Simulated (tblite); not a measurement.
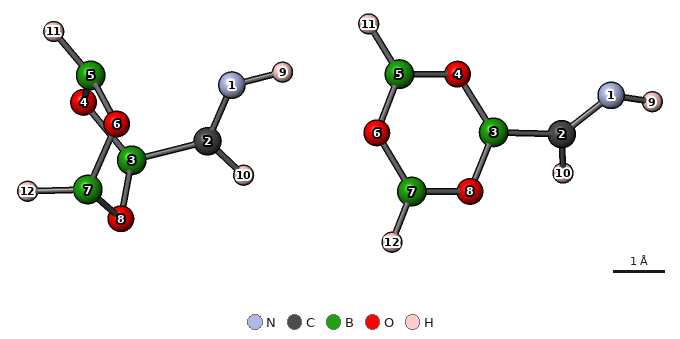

Two geometries of CH4B3NO3, drawn at one scale. One is the start of a relaxation, the other its converged end. Style: ball-and-stick. Shown from a free direction.

Level of theory: GFN2-xTB geometry optimisation, gas phase (tblite). 

> Which geometry has the lower energy?

The right one is the relaxed one. The atom that moves furthest after the best rigid fit is O6 (1.63 Å). By element the largest moves are O 1.63 Å, H 1.17 Å, B 0.96 Å, N 0.85 Å, C 0.32 Å. Some distances before and after: B3–O4 1.492 → 1.361 Å, O6–B7 1.475 → 1.359 Å, B5–O6 1.471 → 1.360 Å, B3–O8 1.476 → 1.367 Å. Among the angles between lasting bonds that change: B3–O8–B7 104.3° → 120.1°, B3–O4–B5 106.6° → 120.4°, B3–C2–H10 121.8° → 114.8°. The energy falls by 369.3 kJ/mol in 62 geometry steps.

Run time: the GFN2-xTB geometry optimisation behind this (12 atoms in its input) needed 0.48 s of wall time on one thread of Arm Neoverse N1, with a peak memory of 0.18 GiB. The host was shared with other jobs.
